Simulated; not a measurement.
# Run report: Gd, single-point calculation

Gd (2 atoms in the cell), computed with DFT LDA+U, scalar-relativistic, plane waves, PAW, Ueff = 5 eV on Gd f.

The run did not end well. It belongs to a series of runs on one base structure; here: flat spin spiral, q = 0.5 K. Figures and captions count atoms from 1; the log counts them from 0 in places.

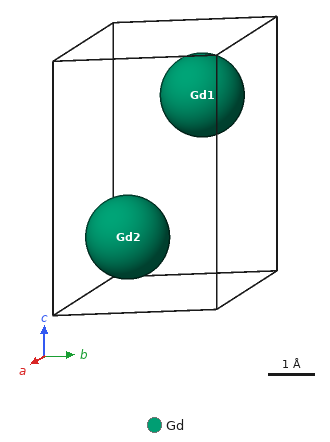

Fig. 1: The structure as given in the input (spheres-only view of the cell of the calculation, seen slightly off an axis; atoms are numbered from 1 in the order of the input). An atom can appear more than once, as a periodic image.

The input:
```yaml
crystal:
  lattice:
    - [3.6399995402, 0.0, 0.0]
    - [-1.8199997701, 3.1523320716, 0.0]
    - [0.0, 0.0, 5.7803192698]
  atoms:
    - { symbol: Gd, position: [0.3333333333, 0.6666666667, 0.75], spin: 8.21, spin_axis: [1.0, 0.0, 0.0] }
    - { symbol: Gd, position: [0.6666666667, 0.3333333333, 0.25], spin: 8.21, spin_axis: [1.0, 0.0, 0.0] }
basis:
  ecutwfc: 420
  ecutrho_ratio: 4
kpoints:
  mp_grid: { grid: [10, 10, 6] }
hamiltonian:
  xc: lda
  hubbard: { sites: [{ species: Gd, l: f, u_eff: 5.0 }] }
scf:
  occupations: { method: gaussian, width: 0.05 }
  lower_state_search: "off"
output:
  forces: true
  stress: false
  eigenvalues: true
  populations: true
  hubbard: { sites: [{ species: Gd, l: f }] }
magnetization:
  noncollinear: true
  spin_orbit: false
  spin_spiral: { q: [0.16666667, 0.16666667, 0.0] }
```

Machine: 4 threads of Intel Xeon (Granite Rapids), 32 GiB of memory available, shared host.

Run as:
```bash
dft run input.yaml --threads 4 --pin off --max-ram 9216MiB --backend cpu --events-out ev --progress --plain --runs-dir out
```

Log:
```
Warning: magnetization.spin_spiral: disabling space-group detection — beside a Hubbard shell, its report or a lock it is not worked out which of the operations that keep the spiral keep those too, and one that does not would average them into another order's, and files of the run's orbitals state none, so no spatial operation reduces the k-mesh or symmetrises the density; of a planar spiral with no Hubbard correction or report and no files of its own orbitals, on a mesh that holds points beside their negatives, k and −k, whose spinors are each other's conjugates with the components exchanged, are solved as one point, and the moment along z is held at nought; crystal.symmetry.detect: false solves the whole mesh
Gd: projections on atomic orbitals take those of the free atom [Kr 4d10] 4f7 5s2 5p6 5d1 6s2, of charge +0.00 (hamiltonian.pseudopotentials.projection_atoms); the dataset's partial waves leave at most 2.5e-4 of an orbital's norm unspanned inside its sphere
band count auto-derived: 60, from the close of a first SCF at 44 (N_el = 36.0; filled up to band 36; 44 by the electrons, moments and atoms)
Engine: dft, x86_64-unknown-linux-gnu
Pseudopotentials: kind: paw
Pseudopotential: Gd, paw, valence charge 18, recommended cutoff 420 eV (normal), Gd.paw
Functional definition: SPW92
  exchange = slater_x
  correlation = pw_c
Crystal: 2 atoms, lattice volume = 66.326 Å³
Basis set: ecut = 420 eV, 1291 PW (Γ)
Bands: 44, of which v1, the nominal top of the filled ones, is band 36 counted from 1 (35 counted from 0)
Symmetry: 1 space group operations
k-points: 600
Spin spiral: q = (0.16666667, 0.16666667, 0) of the reciprocal vectors; moments are told in the frame that turns with it, a site's in that at the site
Non-local potential: Gd, projectors of the file, l = 0: 3, l = 1: 2, l = 2: 2, l = 3: 3
PAW form: soft (Blöchl's): semilocal exchange-correlation on the pseudo side does not see the compensation charge
PAW frozen core: Gd, regenerated for the run's functional, and the local potential with it (the file was generated under x = pbe(κ = 0.804, μ = 0.2195149727645171), c = pbe(β = 0.06672455060314922))
PAW one-centre angular grid: Gd, 590 points (default); XC on 64 Gauss nodes
Initial density: superposition of atomic densities (chi_scale 0.1, normalization cell)
Starting moments: Σ|m| = 16.42 μB on 2 of 2 sites
Initial wavefunctions: pseudopotential atomic-orbital guess
Functional: x = slater, c = lda
SCF iter   1: F=—  HF=-18249.157544 eV  |F-HF|=—  |Δ(HF+E_count)|=         —  Δρ=4.60e-1  dr2=2.19e0  dr2_m=3.25e1  ethr=3.10e-3  |M|=1.60e1 ∫|m|=1.63e1 μB  |m|>n=0.0e0 m-floor=0.0e0 τ_xc=2.6e-16  β_m=1.00  ⟨swp⟩=16.4  Hψ=177840  notcnv=0
preconditioner: auto → Kerker (q_TF=auto, 2.464 Å⁻¹)  [metal: Δε(μ)=0.006 eV  Ē_g=11.678 eV  σ=0.050 eV  W_gap=0.07  n_scr=22 (ndim 8)  ℏωp=25.8 eV  f_vac=0.000  D(μ)=2.48/eV (n_scr^D=22)]
spin=Noncollinear: Kerker preconditioning applied to the charge; magnetization (m_x, m_y, m_z) channels mix plain (no charge-response kernel on spin).
SCF iter   2: F=—  HF=-18244.433453 eV  |F-HF|=—  |Δ(HF+E_count)|=    4.72e0  Δρ=3.86e-2  dr2=8.86e-1  dr2_m=4.00e-1  ethr=3.10e-3  |M|=1.56e1 ∫|m|=1.59e1 μB  |m|>n=0.0e0 m-floor=0.0e0 τ_xc=1.3e-16  β_m=0.30  ⟨swp⟩=5.4  Hψ=66035  notcnv=0  defer=1538
SCF iter   3: F=—  HF=-18249.263168 eV  |F-HF|=—  |Δ(HF+E_count)|=    4.83e0  Δρ=3.28e-2  dr2=6.36e-2  dr2_m=2.86e-1  ethr=2.46e-3  |M|=1.55e1 ∫|m|=1.58e1 μB  |m|>n=0.0e0 m-floor=0.0e0 τ_xc=8.0e-17  β_m=0.30  ⟨swp⟩=7.6  Hψ=66261  notcnv=0  defer=1833
SCF iter   4: F=—  HF=-18251.341130 eV  |F-HF|=—  |Δ(HF+E_count)|=    2.08e0  Δρ=2.43e-2  dr2=8.60e-3  dr2_m=1.52e-1  ethr=1.77e-4  |M|=1.55e1 ∫|m|=1.57e1 μB  |m|>n=0.0e0 m-floor=0.0e0 τ_xc=5.4e-17  β_m=0.30  ⟨swp⟩=8.6  Hψ=74304  notcnv=0  defer=1537
SCF iter   5: F=—  HF=-18252.376656 eV  |F-HF|=—  |Δ(HF+E_count)|=    1.04e0  Δρ=1.84e-2  dr2=7.19e-3  dr2_m=8.33e-2  ethr=2.39e-5  |M|=1.54e1 ∫|m|=1.56e1 μB  |m|>n=0.0e0 m-floor=0.0e0 τ_xc=4.0e-17  β_m=0.30  ⟨swp⟩=5.5  Hψ=77365  notcnv=0  defer=1502
SCF iter   6: F=—  HF=-18252.837244 eV  |F-HF|=—  |Δ(HF+E_count)|=   4.61e-1  Δρ=1.37e-2  dr2=2.56e-3  dr2_m=4.52e-2  ethr=2.00e-5  |M|=1.53e1 ∫|m|=1.56e1 μB  |m|>n=0.0e0 m-floor=0.0e0 τ_xc=3.0e-17  β_m=0.30  ⟨swp⟩=6.1  Hψ=71062  notcnv=0  defer=1529
SCF iter   7: F=—  HF=-18253.072881 eV  |F-HF|=—  |Δ(HF+E_count)|=   2.36e-1  Δρ=9.20e-3  dr2=1.07e-4  dr2_m=2.13e-2  ethr=7.12e-6  |M|=1.53e1 ∫|m|=1.56e1 μB  |m|>n=0.0e0 m-floor=0.0e0 τ_xc=2.4e-17  β_m=0.30  ⟨swp⟩=6.2  Hψ=67933  notcnv=0  defer=1493
Mixer restart at iter 7: flushing history
spin-set hold released at iteration 7 (site moments contracting): the magnetisation degrees of freedom join the quasi-Newton model from the next iteration; the mixer history was flushed
SCF iter   8: F=—  HF=-18253.192045 eV  |F-HF|=—  |Δ(HF+E_count)|=   1.19e-1  Δρ=6.34e-3  dr2=6.67e-5  dr2_m=1.05e-2  ethr=2.97e-7  |M|=1.53e1 ∫|m|=1.55e1 μB  |m|>n=0.0e0 m-floor=0.0e0 τ_xc=2.1e-17  β_m=0.65  ⟨swp⟩=5.3  Hψ=84965  notcnv=0  defer=1469
SCF iter   9: F=—  HF=-18253.312318 eV  |F-HF|=—  |Δ(HF+E_count)|=   1.20e-1  Δρ=1.15e-3  dr2=2.44e-4  dr2_m=2.16e-4  ethr=1.85e-7  |M|=1.52e1 ∫|m|=1.54e1 μB  |m|>n=0.0e0 m-floor=0.0e0 τ_xc=1.3e-17  β_m=0.82  ⟨swp⟩=6.8  Hψ=112767  notcnv=0  defer=1476
SCF iter  10: F=—  HF=-18253.312609 eV  |F-HF|=—  |Δ(HF+E_count)|=   2.91e-4  Δρ=4.46e-4  dr2=1.92e-5  dr2_m=3.33e-5  ethr=1.85e-7  |M|=1.52e1 ∫|m|=1.54e1 μB  |m|>n=0.0e0 m-floor=0.0e0 τ_xc=1.3e-17  β_m=0.91  ⟨swp⟩=3.5  Hψ=61735  notcnv=0  defer=1467
SCF iter  11: F=—  HF=-18253.312720 eV  |F-HF|=—  |Δ(HF+E_count)|=   1.11e-4  Δρ=2.11e-4  dr2=2.81e-5  dr2_m=7.13e-6  ethr=5.32e-8  |M|=1.52e1 ∫|m|=1.54e1 μB  |m|>n=0.0e0 m-floor=0.0e0 τ_xc=1.3e-17  β_m=0.73  ⟨swp⟩=3.8  Hψ=63011  notcnv=0  defer=1465
SCF iter  12: F=—  HF=-18253.312704 eV  |F-HF|=—  |Δ(HF+E_count)|=   1.63e-5  Δρ=1.05e-4  dr2=1.69e-6  dr2_m=1.80e-6  ethr=5.32e-8  |M|=1.52e1 ∫|m|=1.54e1 μB  |m|>n=0.0e0 m-floor=0.0e0 τ_xc=1.2e-17  β_m=0.87  ⟨swp⟩=3.0  Hψ=59037  notcnv=0  defer=1465
```

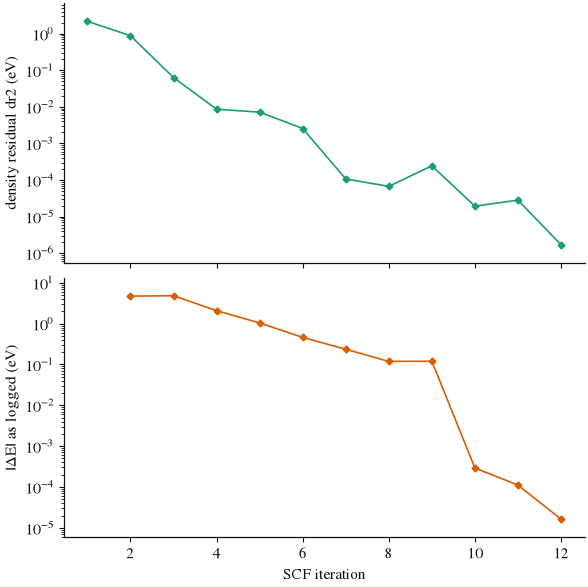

Fig. 2: Convergence of the self-consistent field: density residual dr2 and size of the energy change against the SCF iteration. The run ended after 12 iterations.

Outcome:

| quantity | value |
| --- | --- |
| outcome | stopped at the time limit |
| space group (tolerance 0.01 Å) | P6₃/mmc (194) |
| wall time | 2.1 min (CPU time 8.3 min) |
| peak memory | 4.5 GiB |

What went wrong:

The run was cut off by its time limit, so the output is incomplete.
